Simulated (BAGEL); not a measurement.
**UHF/STO-3G (density fitting with qzvpp-jkfit) run of CH3BFO (SMILES CB([O])F)**

What is the vertical electron affinity of CH3BFO at UHF/STO-3G (density fitting with qzvpp-jkfit)? 

Program for the calculation: BAGEL 1.2.2.

2 further runs of the same task are left out: 2 set aside as unsound or not needed.

**1. The molecule**

CH3BFO: 7 atoms, total charge 0, spin state doublet. SMILES: `CB([O])F`. The coordinates come from a PBE0-D4/def2-TZVP relaxation.

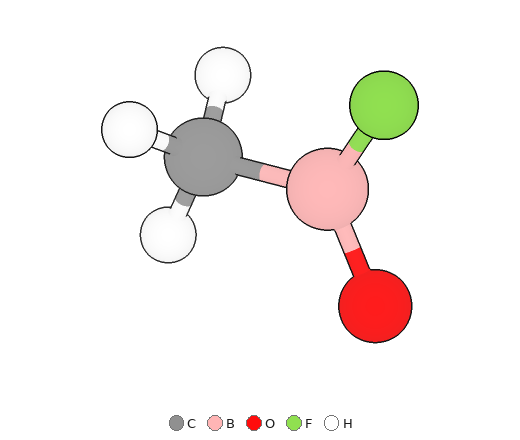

Viewed from a chosen angle; carbon grey, boron pink, oxygen red, fluorine green, hydrogen white.

**2. The energy at UHF/STO-3G (density fitting with qzvpp-jkfit)**

input.json

```json
{ "bagel" : [

{
  "title" : "molecule",
  "basis" : "sto-3g",
  "df_basis" : "qzvpp-jkfit",
  "angstrom" : true,
  "geometry" : [
    { "atom" : "C", "xyz" : [   -0.130900,    0.669700,   -0.104700 ] },
    { "atom" : "B", "xyz" : [    0.184800,   -0.852800,    0.123000 ] },
    { "atom" : "O", "xyz" : [    0.717500,   -1.194100,    1.301000 ] },
    { "atom" : "F", "xyz" : [   -0.059900,   -1.775200,   -0.803000 ] },
    { "atom" : "H", "xyz" : [    0.119000,    1.305500,    0.742900 ] },
    { "atom" : "H", "xyz" : [    0.428900,    1.008800,   -0.981400 ] },
    { "atom" : "H", "xyz" : [   -1.198100,    0.770100,   -0.323300 ] }
  ]
},
{ "title" : "uhf", "nopen" : 1 },
{ "title" : "print", "file" : "orbitals.molden", "orbitals" : true }

]}
```

On the command line:

```console
$ BAGEL_NUM_THREADS=1 BAGEL input.json > input.out
```

Standard output:

```text
* using 1 threads per process

  ===============================================================
  ===============================================================

  *** Geometry ***

  { "atom" : "C", "xyz" : [     -0.247365,      1.265550,     -0.197854 ] },
  { "atom" : "B", "xyz" : [      0.349221,     -1.611558,      0.232436 ] },
  { "atom" : "O", "xyz" : [      1.355878,     -2.256522,      2.458534 ] },
  { "atom" : "F", "xyz" : [     -0.113195,     -3.354642,     -1.517450 ] },
  { "atom" : "H", "xyz" : [      0.224877,      2.467037,      1.403878 ] },
  { "atom" : "H", "xyz" : [      0.810504,      1.906356,     -1.854577 ] },
  { "atom" : "H", "xyz" : [     -2.264081,      1.455278,     -0.610948 ] },

  Number of auxiliary basis functions:      358

  Since a DF basis is specified, we compute 2- and 3-index integrals:
    o Being stored without compression. Storage requirement is 0.002 GB

  Number of basis functions:       23
  Number of electrons      :       31

    * METHOD: MOLECULE                             0.07

  *** Open-shell HF ***

  === Nuclear Repulsion ===
   103.9779109628

      * DIIS with orbital gradients will be used.

  === UHF iteration (sto-3g) ===
      0       -235.25227506          0.06373009           0.01
      1       -235.42050204          0.03964011           0.01
      2       -235.48310684          0.01450568           0.01
      3       -235.49554268          0.00553849           0.01
      4       -235.50072069          0.00250887           0.01
      5       -235.50197876          0.00184816           0.01
      6       -235.50323516          0.00085189           0.01
      7       -235.50354117          0.00026582           0.01
      8       -235.50357163          0.00005616           0.01
      9       -235.50357386          0.00001551           0.01
     10       -235.50357450          0.00000628           0.01
     11       -235.50357467          0.00000332           0.01
     12       -235.50357471          0.00000131           0.01
     13       -235.50357472          0.00000067           0.01
     14       -235.50357472          0.00000038           0.01
     15       -235.50357472          0.00000023           0.01
     16       -235.50357472          0.00000009           0.01
     17       -235.50357472          0.00000007           0.01
     18       -235.50357472          0.00000006           0.01
     19       -235.50357472          0.00000004           0.01
     20       -235.50357472          0.00000002           0.01
     21       -235.50357472          0.00000001           0.01
     22       -235.50357472          0.00000001           0.01
    * SCF iteration converged.

    * S^2 (UHF) is 0.7575

    * Permanent dipole moment:
           (    0.068462,    -0.230974,     0.085339) a.u.

    * METHOD: UHF                                  0.32

    * METHOD: PRINT                                0.00

  ===============================================================
```

Wall time 0.54 s (1 thread of Arm Neoverse V2, shared host); peak memory 0.082 GiB.

**3. The singlet anion at the same level**

input.json

```json
{ "bagel": [

{
  "title": "molecule",
  "basis": "sto-3g",
  "df_basis": "qzvpp-jkfit",
  "angstrom": "true",
  "geometry": [
    { "atom": "C", "xyz": [   -0.130900,    0.669700,   -0.104700 ] },
    { "atom": "B", "xyz": [    0.184800,   -0.852800,    0.123000 ] },
    { "atom": "O", "xyz": [    0.717500,   -1.194100,    1.301000 ] },
    { "atom": "F", "xyz": [   -0.059900,   -1.775200,   -0.803000 ] },
    { "atom": "H", "xyz": [    0.119000,    1.305500,    0.742900 ] },
    { "atom": "H", "xyz": [    0.428900,    1.008800,   -0.981400 ] },
    { "atom": "H", "xyz": [   -1.198100,    0.770100,   -0.323300 ] }
  ]
},
{ "title": "hf", "charge": -1 },
{ "title": "print", "file": "orbitals.molden", "orbitals": "true" }

]}
```

On the command line:

```console
$ BAGEL_NUM_THREADS=1 BAGEL input.json > input.out
```

Standard output:

```text
* using 1 threads per process

  ===============================================================
  ===============================================================

  *** Geometry ***

  { "atom" : "C", "xyz" : [     -0.247365,      1.265550,     -0.197854 ] },
  { "atom" : "B", "xyz" : [      0.349221,     -1.611558,      0.232436 ] },
  { "atom" : "O", "xyz" : [      1.355878,     -2.256522,      2.458534 ] },
  { "atom" : "F", "xyz" : [     -0.113195,     -3.354642,     -1.517450 ] },
  { "atom" : "H", "xyz" : [      0.224877,      2.467037,      1.403878 ] },
  { "atom" : "H", "xyz" : [      0.810504,      1.906356,     -1.854577 ] },
  { "atom" : "H", "xyz" : [     -2.264081,      1.455278,     -0.610948 ] },

  Number of auxiliary basis functions:      358

  Since a DF basis is specified, we compute 2- and 3-index integrals:
    o Being stored without compression. Storage requirement is 0.002 GB

  Number of basis functions:       23
  Number of electrons      :       31

    * METHOD: MOLECULE                             0.07

  *** RHF ***

  === Nuclear Repulsion ===
   103.9779109628

      * DIIS with orbital gradients will be used.

  === RHF iteration (sto-3g) ===
      0       -235.13202433          0.03095730           0.01
      1       -235.26703048          0.01993063           0.01
      2       -235.31926376          0.00236799           0.01
      3       -235.32089867          0.00064397           0.01
      4       -235.32106179          0.00024399           0.01
      5       -235.32109080          0.00006244           0.01
      6       -235.32109258          0.00001415           0.01
      7       -235.32109266          0.00000252           0.01
      8       -235.32109266          0.00000067           0.01
      9       -235.32109266          0.00000029           0.01
     10       -235.32109266          0.00000008           0.01
     11       -235.32109266          0.00000003           0.01
     12       -235.32109266          0.00000001           0.01
     13       -235.32109266          0.00000000           0.01
    * SCF iteration converged.

    * Permanent dipole moment:
           (    0.442120,    -0.455930,     0.916613) a.u.

    * METHOD: HF                                   0.15

    * METHOD: PRINT                                0.00

  ===============================================================
```

Run time: 0.36 s. Hardware: 1 thread of Arm Neoverse V2, shared host; peak memory 0.082 GiB.

**4. What came out**

Level: UHF/STO-3G (density fitting with qzvpp-jkfit).

| quantity | value |
| --- | --- |
| doublet CH3BFO: total energy | -235.50357 Eh |
| doublet CH3BFO: dipole moment | 0.65 D |
| doublet CH3BFO: ⟨S²⟩ | 0.757 |
| singlet anion: total energy | -235.32109 Eh |
| singlet anion: HOMO energy | 1.90 eV |
| singlet anion: LUMO energy | 19.41 eV |
| singlet anion: HOMO–LUMO gap (to an unbound level, set by the basis) | 17.51 eV |
| vertical electron affinity (to the singlet anion) | -4.966 eV |

What this shows: The anion lies 4.97 eV (115 kcal/mol) above the neutral: the electron isn't bound at this level, and such a value depends on the basis. Without diffuse functions anions come out too high. Hartree–Fock misses the correlation that binds many anions. In a minimal basis such a difference can be off by several eV, whatever the method. The HOMO (singlet anion) lies at positive energy, 1.90 eV: the electron is unbound at this level or held by a compact basis; values depend on the basis.
